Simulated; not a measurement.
**Run report: C₈N, geometry relaxation (part 1 of 3)**

System: C₈N (slab, 9 atoms in the cell).
Method: DFT PBE+D3(BJ), scalar-relativistic, plane waves, PAW, PAW set soft_1, spin-polarised.

The input holds or restrains some coordinates. Forces given for the steps count only the free coordinates. Figures and captions count atoms from 1; the log counts them from 0 in places.

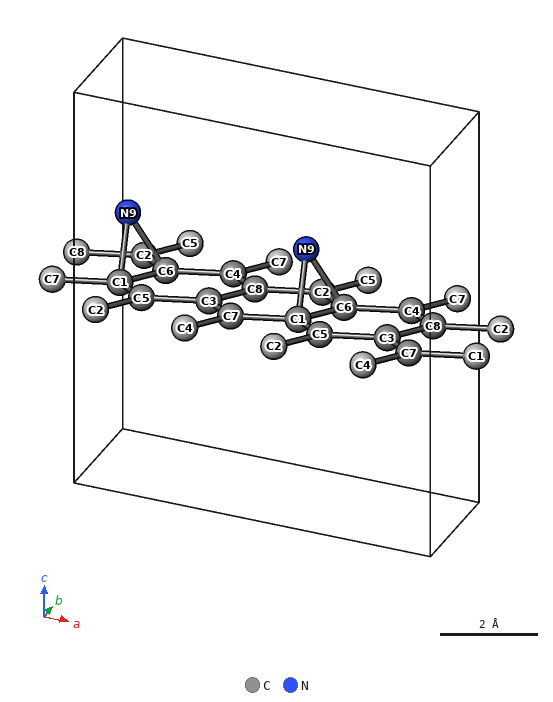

*The starting structure (ball-and-stick view of the 2 × 1 repeat of the cell, with the vacuum cut short, seen slightly off an axis; neighbours outside the cell are drawn fainter; atoms are numbered from 1 in the order of the input). An atom can appear more than once, as a periodic image.*

Near neighbours in the periodic cell (some may lie outside the picture): C has 3 C at 1.42 Å and 1 N at 1.53 Å; C has 3 C at 1.42 Å; N has 2 C at 1.53 Å.

### Input file
```yaml
crystal:
  lattice:
    - [4.9314011428, 1.0e-10, 0.0]
    - [-2.4657005715, 4.2707186659, 0.0]
    - [0.0, 0.0, 15.5]
  atoms:
    - { symbol: C, position: [0.1666666667, 0.3333333333, 0.2580645161] }
    - { symbol: C, position: [0.1666666667, 0.8333333333, 0.2580645161] }
    - { symbol: C, position: [0.6666666667, 0.3333333333, 0.2580645161] }
    - { symbol: C, position: [0.6666666667, 0.8333333333, 0.2580645161] }
    - { symbol: C, position: [0.3333333333, 0.1666666667, 0.2580645161] }
    - { symbol: C, position: [0.3333333333, 0.6666666667, 0.2580645161] }
    - { symbol: C, position: [0.8333333333, 0.1666666667, 0.2580645161] }
    - { symbol: C, position: [0.8333333333, 0.6666666667, 0.2580645161] }
    - { symbol: "N", position: [0.1666666667, 0.5, 0.3413732706], spin: 3.0 }
basis:
  ecutwfc: 420
kpoints:
  mp_grid: { grid: [6, 6, 1] }
hamiltonian:
  xc: pbe
  pseudopotentials: { kind: paw, paw: { folder: soft_1 } }
  dispersion: d3bj
scf:
  occupations: { method: gaussian, width: 0.1 }
output:
  forces: true
  eigenvalues: true
  populations: true
  write_density: true
  write_potential: true
  elf: true
  volumetric_format: npy
magnetization:
  spin_polarized: true
relax:
  adjacent_minimum: "off"
  f_tol: 0.025
  max_steps: 16
  constraints: [{ sites: [0, 1, 2, 3, 4, 5, 6, 7] }, { sites: [8], fix: xy }]
efield:
  axis: 3
  dipole_correction: true
  ramp_width: 0.04
```

Launch command:
```bash
dft run input.yaml --threads 1 --pin off --max-ram 3072MiB --backend cpu --events-out ev --progress --plain --runs-dir out
```

### The program's output
```
Engine: dft, aarch64-unknown-linux-gnu
Pseudopotentials: kind: paw
Pseudopotential: C, paw, valence charge 4, recommended cutoff 420 eV (normal), [file]
Pseudopotential: N, paw, valence charge 5, recommended cutoff 420 eV (normal), [file]
Functional definition: PBE
  parameter kappa = 0.804
  parameter beta = 0.06672455060314922
  exchange = pbe_x(kappa = kappa, mu = beta*pi^2/3)
  correlation = pbe_c(beta = beta)
Crystal: 9 atoms, lattice volume = 326.440 Å³
Basis set: ecut = 420 eV, 6429 PW (Γ), exchange–correlation on 72×72×216 points (8 copies of the dense FFT grid, shifted against one another)
Bands: 29, of which v1, the nominal top of the filled ones, is band 19 counted from 1 (18 counted from 0)
Symmetry: 2 space group operations
k-points: 13 of 36 (time reversal used)
Non-local potential: C, projectors of the file, l = 0: 2, l = 1: 2, l = 2: 1
Non-local potential: N, projectors of the file, l = 0: 2, l = 1: 2, l = 2: 1
PAW form: soft (Blöchl's): semilocal exchange-correlation on the pseudo side does not see the compensation charge
PAW one-centre angular grid: C, 110 points (default); XC on 64 Gauss nodes
PAW one-centre angular grid: N, 110 points (default); XC on 64 Gauss nodes
Initial density: superposition of atomic densities (neutral atoms: chi_scale 0, normalization atom)
Starting moments: Σ|m| = 3 μB on 1 of 9 sites
Initial wavefunctions: pseudopotential atomic-orbital guess
Functional: x = pbe(κ = 0.804, μ = 0.2195149727645171), c = pbe(β = 0.06672455060314922)
SCF iter   1: F=—  HF=-2389.326822 eV  |F-HF|=—  |Δ(HF+E_count)|=         —  Δρ=3.87e-2 (↑3.76e-2 ↓3.87e-2)  dr2=1.06e1  dr2_m=1.63e0  M=1.130 μB ∫|m|=1.514 μB  β_m=0.30  ethr=3.10e-3  p=-0.000 e·Å  D=-4.08e-7 V/Å  ΔV_dip=0.00 eV  dr2_dipole=8.58e-7  V_vac-E_F(+/−)=7.79/7.79 eV  ⟨swp⟩=8.5  Hψ=4606  notcnv=0  defer=23
efield: sawtooth ramp at fractional position 0.7797 (placed from the atoms, in the widest stretch of the axis that holds none; the zero of the levels goes with the place), width 0.0400; the density the first Hamiltonian is built on has a dipole p = -0.000 e·Å; the dipole correction subtracts the counter field D = -4.08e-7 V/Å, which shifts the + side's vacuum level by +0.00 eV against the − side's; the planar-averaged density in the ramp window peaks in size at 8.8e-7 e/Å³
preconditioner: auto → LDOS  [metal: Δε(μ)=0.031 eV  Ē_g=15.794 eV  σ=0.100 eV  W_gap=0.17  n_scr=38 (ndim 8)  ℏωp=12.3 eV  f_vac=0.697  D(μ)=1.02/eV (n_scr^D=2)]
spin=Collinear: LDOS preconditioning applied to the charge; magnetization (m = ρ↑ − ρ↓) channel mixes plain (no charge-response kernel on spin).
SCF iter   2: F=—  HF=-2387.237617 eV  |F-HF|=—  |Δ(HF+E_count)|=    2.09e0  Δρ=2.77e-2 (↑2.59e-2 ↓2.77e-2)  dr2=4.05e0  dr2_m=1.05e0  M=1.006 μB ∫|m|=1.354 μB  β_m=0.30  ethr=3.10e-3  p=-0.054 e·Å  D=-2.99e-2 V/Å  ΔV_dip=0.46 eV  dr2_dipole=1.41e-3  V_vac-E_F(+/−)=6.88/6.42 eV  ⟨swp⟩=2.3  Hψ=1540  notcnv=0  defer=145  κ⁻¹=1.0e0(r=1)
preconditioner: auto → Resta (q_TF=auto, 1.898 Å⁻¹)  ε∞=1.6  [insulator: Δε(μ)=0.112 eV  Ē_g=15.648 eV  σ=0.100 eV  W_gap=0.55  n_scr=38 (ndim 8)  ℏωp=12.5 eV  f_vac=0.709  D(μ)=1.25/eV (n_scr^D=4)  ε∞_Penn≈1.6  vacuum switching on, ρ_ref=1.8e-2 e/Å³]
spin=Collinear: Resta preconditioning applied to the charge; magnetization (m = ρ↑ − ρ↓) channel mixes plain (no charge-response kernel on spin).
SCF iter   3: F=—  HF=-2386.069471 eV  |F-HF|=—  |Δ(HF+E_count)|=    1.17e0  Δρ=1.67e-2 (↑1.67e-2 ↓1.39e-2)  dr2=1.17e-1  dr2_m=6.64e-1  M=1.000 μB ∫|m|=1.268 μB  β_m=0.30  ethr=3.10e-3  p=-0.174 e·Å  D=-9.66e-2 V/Å  ΔV_dip=1.50 eV  dr2_dipole=5.03e-3  V_vac-E_F(+/−)=5.58/4.08 eV  ⟨swp⟩=4.7  Hψ=2119  notcnv=0  defer=134  κ⁻¹=2.5e-2(r=2)
SCF iter   4: F=—  HF=-2386.288357 eV  |F-HF|=—  |Δ(HF+E_count)|=   2.19e-1  Δρ=1.23e-2 (↑1.21e-2 ↓1.23e-2)  dr2=4.07e-2  dr2_m=4.21e-1  M=0.973 μB ∫|m|=1.196 μB  β_m=0.30  ethr=3.15e-4  p=-0.161 e·Å  D=-8.91e-2 V/Å  ΔV_dip=1.38 eV  dr2_dipole=2.59e-4  V_vac-E_F(+/−)=5.55/4.17 eV  ⟨swp⟩=2.5  Hψ=1155  notcnv=0  defer=124  κ⁻¹=1.9e-3(r=3)
SCF iter   5: F=—  HF=-2386.443473 eV  |F-HF|=—  |Δ(HF+E_count)|=   1.55e-1  Δρ=9.45e-3 (↑9.19e-3 ↓9.45e-3)  dr2=8.80e-3  dr2_m=2.57e-1  M=0.941 μB ∫|m|=1.133 μB  β_m=0.30  ethr=1.10e-4  p=-0.164 e·Å  D=-9.08e-2 V/Å  ΔV_dip=1.41 eV  dr2_dipole=4.81e-4  V_vac-E_F(+/−)=5.66/4.25 eV  ⟨swp⟩=2.5  Hψ=1287  notcnv=0  defer=127  κ⁻¹=3.6e-4(r=4)
SCF iter   6: F=—  HF=-2386.525299 eV  |F-HF|=—  |Δ(HF+E_count)|=   8.18e-2  Δρ=7.30e-3 (↑7.30e-3 ↓7.27e-3)  dr2=1.61e-3  dr2_m=1.58e-1  M=0.919 μB ∫|m|=1.084 μB  β_m=0.30  ethr=2.38e-5  p=-0.175 e·Å  D=-9.69e-2 V/Å  ΔV_dip=1.50 eV  dr2_dipole=4.35e-5  V_vac-E_F(+/−)=5.70/4.20 eV  ⟨swp⟩=2.2  Hψ=1411  notcnv=0  defer=137  κ⁻¹=8.6e-5(r=5)
SCF iter   7: F=—  HF=-2386.572373 eV  |F-HF|=—  |Δ(HF+E_count)|=   4.71e-2  Δρ=5.77e-3 (↑5.71e-3 ↓5.77e-3)  dr2=6.68e-4  dr2_m=9.84e-2  M=0.904 μB ∫|m|=1.047 μB  β_m=0.30  ethr=4.35e-6  p=-0.178 e·Å  D=-9.88e-2 V/Å  ΔV_dip=1.53 eV  dr2_dipole=1.43e-5  V_vac-E_F(+/−)=5.74/4.21 eV  ⟨swp⟩=2.7  Hψ=1348  notcnv=0  defer=138  κ⁻¹=4.9e-6(r=6)
SCF iter   8: F=—  HF=-2386.601249 eV  |F-HF|=—  |Δ(HF+E_count)|=   2.89e-2  Δρ=4.60e-3 (↑4.60e-3 ↓4.43e-3)  dr2=2.22e-4  dr2_m=6.11e-2  M=0.893 μB ∫|m|=1.018 μB  β_m=1.20  ethr=1.81e-6  p=-0.182 e·Å  D=-1.01e-1 V/Å  ΔV_dip=1.56 eV  dr2_dipole=1.63e-5  V_vac-E_F(+/−)=5.76/4.20 eV  ⟨swp⟩=2.6  Hψ=1210  notcnv=0  defer=138
Mixer restart at iter 8: flushing history
spin-set hold released at iteration 8 (site moments contracting): the magnetisation degrees of freedom join the quasi-Newton model from the next iteration; the mixer history was flushed
SCF iter   9: F=—  HF=-2386.638936 eV  |F-HF|=—  |Δ(HF+E_count)|=   3.77e-2  Δρ=1.41e-3 (↑7.00e-4 ↓1.41e-3)  dr2=5.98e-3  dr2_m=2.72e-3  M=0.844 μB ∫|m|=0.921 μB  β_m=1.20  ethr=6.00e-7  p=-0.181 e·Å  D=-1.00e-1 V/Å  ΔV_dip=1.55 eV  dr2_dipole=3.63e-4  V_vac-E_F(+/−)=5.78/4.23 eV  ⟨swp⟩=4.2  Hψ=2007  notcnv=0  defer=138  κ⁻¹=1.0e0(r=1)
density mixer auto → broyden: no gap read (density of states about μ 0.55 of a free-electron gas's, 38 screened modes)
SCF iter  10: F=—  HF=-2386.642976 eV  |F-HF|=—  |Δ(HF+E_count)|=   4.04e-3  Δρ=5.91e-4 (↑5.91e-4 ↓2.98e-4)  dr2=1.08e-3  dr2_m=2.00e-4  M=0.829 μB ∫|m|=0.889 μB  β_m=1.20  ethr=6.00e-7  p=-0.188 e·Å  D=-1.04e-1 V/Å  ΔV_dip=1.61 eV  dr2_dipole=3.14e-5  V_vac-E_F(+/−)=5.81/4.19 eV  ⟨swp⟩=3.1  Hψ=1683  notcnv=0  defer=138  κ⁻¹=2.0e-1(r=2)
SCF iter  11: F=—  HF=-2386.646102 eV  |F-HF|=—  |Δ(HF+E_count)|=   3.13e-3  Δρ=3.20e-4 (↑3.20e-4 ↓3.14e-4)  dr2=4.91e-4  dr2_m=5.79e-5  M=0.817 μB ∫|m|=0.872 μB  β_m=1.20  ethr=6.00e-7  p=-0.186 e·Å  D=-1.03e-1 V/Å  ΔV_dip=1.60 eV  dr2_dipole=3.78e-6  V_vac-E_F(+/−)=5.81/4.21 eV  ⟨swp⟩=2.4  Hψ=1191  notcnv=0  defer=138  κ⁻¹=3.4e-3(r=3)
SCF iter  12: F=—  HF=-2386.650202 eV  |F-HF|=—  |Δ(HF+E_count)|=   4.10e-3  Δρ=1.43e-4 (↑1.43e-4 ↓1.29e-4)  dr2=9.68e-5  dr2_m=2.45e-6  M=0.798 μB ∫|m|=0.847 μB  β_m=1.20  ethr=6.00e-7  p=-0.188 e·Å  D=-1.04e-1 V/Å  ΔV_dip=1.61 eV  dr2_dipole=4.04e-7  V_vac-E_F(+/−)=5.82/4.21 eV  ⟨swp⟩=3.0  Hψ=1214  notcnv=0  defer=138  κ⁻¹=1.0e-3(r=4)
SCF iter  13: F=—  HF=-2386.651300 eV  |F-HF|=—  |Δ(HF+E_count)|=   1.10e-3  Δρ=2.62e-5 (↑2.49e-5 ↓2.62e-5)  dr2=4.31e-6  dr2_m=6.00e-8  M=0.786 μB ∫|m|=0.831 μB  β_m=1.20  ethr=4.22e-8  p=-0.188 e·Å  D=-1.04e-1 V/Å  ΔV_dip=1.62 eV  dr2_dipole=4.43e-13  V_vac-E_F(+/−)=5.83/4.21 eV  ⟨swp⟩=25.3  Hψ=9567  notcnv=0  κ⁻¹=9.4e-5(r=5)
SCF iter  14: F=-2386.651309 eV  HF=-2386.651309 eV  |F-HF|=2.49e-7  |Δ(HF+E_count)|=   8.93e-6  Δρ=1.32e-5 (↑1.32e-5 ↓1.18e-5)  dr2=8.74e-7  dr2_m=1.75e-8  M=0.786 μB ∫|m|=0.831 μB  ethr=1.17e-8  p=-0.188 e·Å  D=-1.04e-1 V/Å  ΔV_dip=1.62 eV  dr2_dipole=1.75e-9  V_vac-E_F(+/−)=5.83/4.21 eV  ⟨swp⟩=14.4  Hψ=6264  notcnv=0
SCF 1 converged in 14 iterations: F = -2386.651309 eV  dr2 = 8.74e-7
  greatest PAW one-centre occupation: 0.849 electrons in one spin orbital (limit 2), on the N atom at site 8 (counted from 0), in its partial waves of l = 0
relax step   1: F+E_penalty+E_count = -2386.65130914 eV  Δ(F+E_penalty+E_count) = +0.000e0 eV  max|allowed force component| = 1.992e0 eV/Å  Δτ_max = 0.0000 Å  (14 SCF iters, dr2 threshold 1.56e-5 eV, accepted)
Initial density: handed on by an earlier stage of this run
Starting moments: Σ|m| = 3 μB on 1 of 9 sites; this step starts from the density that it was given
Initial wavefunctions: those handed on with the density
iter 1 solved again at ethr=5.77e-5 eV; its pass at ethr=3.10e-3 eV (dr2=2.14e-2 eV) is discarded
SCF iter   1: F=—  HF=-2386.694788 eV  |F-HF|=—  |Δ(HF+E_count)|=         —  Δρ=2.12e-3 (↑1.81e-3 ↓2.12e-3)  dr2=2.10e-2  dr2_m=6.73e-3  M=0.796 μB ∫|m|=0.845 μB  β_m=1.20  ethr=5.77e-5  p=-0.188 e·Å  D=-1.04e-1 V/Å  ΔV_dip=1.62 eV  dr2_dipole=4.22e-4  V_vac-E_F(+/−)=5.78/4.16 eV  ⟨swp⟩=2.1  Hψ=2442  notcnv=0  defer=140
efield: sawtooth ramp at fractional position 0.7797 (handed on by an earlier solve), width 0.0400; the density the first Hamiltonian is built on has a dipole p = -0.188 e·Å; the dipole correction subtracts the counter field D = -1.04e-1 V/Å, which shifts the + side's vacuum level by +1.62 eV against the − side's; the planar-averaged density in the ramp window peaks in size at 5.6e-7 e/Å³
preconditioner: auto → LDOS  [metal: Δε(μ)=0.039 eV  Ē_g=14.607 eV  σ=0.100 eV  W_gap=0.21  n_scr=38 (ndim 8)  ℏωp=12.5 eV  f_vac=0.723  D(μ)=1.75/eV (n_scr^D=4)]
spin=Collinear: LDOS preconditioning applied to the charge; magnetization (m = ρ↑ − ρ↓) channel mixes plain (no charge-response kernel on spin).
SCF iter   2: F=—  HF=-2386.700544 eV  |F-HF|=—  |Δ(HF+E_count)|=   5.76e-3  Δρ=1.04e-3 (↑8.30e-4 ↓1.04e-3)  dr2=1.22e-2  dr2_m=1.08e-4  M=0.800 μB ∫|m|=0.850 μB  β_m=0.32  ethr=5.67e-5  p=-0.190 e·Å  D=-1.05e-1 V/Å  ΔV_dip=1.63 eV  dr2_dipole=3.02e-4  V_vac-E_F(+/−)=5.80/4.17 eV  ⟨swp⟩=2.2  Hψ=985  notcnv=0  defer=140
density mixer auto → msr1: a metal under ldos (density of states about μ 0.58 of a free-electron gas's, 38 screened modes)
SCF iter   3: F=—  HF=-2386.698796 eV  |F-HF|=—  |Δ(HF+E_count)|=   1.75e-3  Δρ=6.97e-4 (↑6.55e-4 ↓6.97e-4)  dr2=5.11e-3  dr2_m=3.96e-4  M=0.801 μB ∫|m|=0.851 μB  β_m=0.65  ethr=3.29e-5  p=-0.190 e·Å  D=-1.06e-1 V/Å  ΔV_dip=1.64 eV  dr2_dipole=1.54e-4  V_vac-E_F(+/−)=5.81/4.18 eV  ⟨swp⟩=1.1  Hψ=617  notcnv=0  defer=140
SCF iter   4: F=—  HF=-2386.698744 eV  |F-HF|=—  |Δ(HF+E_count)|=   5.19e-5  Δρ=1.54e-4 (↑1.09e-4 ↓1.54e-4)  dr2=8.45e-5  dr2_m=2.19e-5  M=0.801 μB ∫|m|=0.852 μB  β_m=0.80  ethr=2.70e-7  p=-0.190 e·Å  D=-1.05e-1 V/Å  ΔV_dip=1.63 eV  dr2_dipole=1.02e-6  V_vac-E_F(+/−)=5.82/4.19 eV  ⟨swp⟩=22.4  Hψ=8905  notcnv=0
SCF iter   5: F=—  HF=-2386.698898 eV  |F-HF|=—  |Δ(HF+E_count)|=   1.53e-4  Δρ=6.67e-5 (↑5.10e-5 ↓6.67e-5)  dr2=1.95e-5  dr2_m=6.08e-6  M=0.802 μB ∫|m|=0.852 μB  β_m=0.77  ethr=2.28e-7  p=-0.190 e·Å  D=-1.06e-1 V/Å  ΔV_dip=1.64 eV  dr2_dipole=4.07e-7  V_vac-E_F(+/−)=5.83/4.19 eV  ⟨swp⟩=19.9  Hψ=8414  notcnv=0
iter 6 did not close the SCF: its close was put off for a magnetic moment that had not settled (scf_convergence_deferred on its scf_iter line)
SCF iter   6: F=-2386.698905 eV  HF=-2386.698907 eV  |F-HF|=1.27e-6  |Δ(HF+E_count)|=   9.01e-6  Δρ=4.05e-5 (↑2.08e-5 ↓4.05e-5)  dr2=4.83e-6  dr2_m=2.48e-6  M=0.802 μB ∫|m|=0.853 μB  β_m=0.86  ethr=5.28e-8  p=-0.190 e·Å  D=-1.05e-1 V/Å  ΔV_dip=1.63 eV  dr2_dipole=4.07e-7  V_vac-E_F(+/−)=5.83/4.19 eV  ⟨swp⟩=15.7  Hψ=7131  notcnv=0
SCF iter   7: F=-2386.698909 eV  HF=-2386.698909 eV  |F-HF|=5.14e-7  |Δ(HF+E_count)|=   2.69e-6  Δρ=1.93e-5 (↑6.75e-6 ↓1.93e-5)  dr2=1.70e-6  dr2_m=3.01e-7  M=0.802 μB ∫|m|=0.853 μB  ethr=1.30e-8  p=-0.190 e·Å  D=-1.06e-1 V/Å  ΔV_dip=1.64 eV  dr2_dipole=1.85e-8  V_vac-E_F(+/−)=5.83/4.19 eV  ⟨swp⟩=12.9  Hψ=6336  notcnv=0
SCF 2 converged in 7 iterations: F = -2386.698909 eV  dr2 = 1.70e-6
  greatest PAW one-centre occupation: 0.850 electrons in one spin orbital (limit 2), on the N atom at site 8 (counted from 0), in its partial waves of l = 0
```

A run of the PBE+D3(BJ) relaxation behind this (9 atoms in its input) took 2.3 min (wall time) on one thread of Arm Neoverse V2, with a peak memory of 0.57 GiB. The host was shared, and the program was a development build.
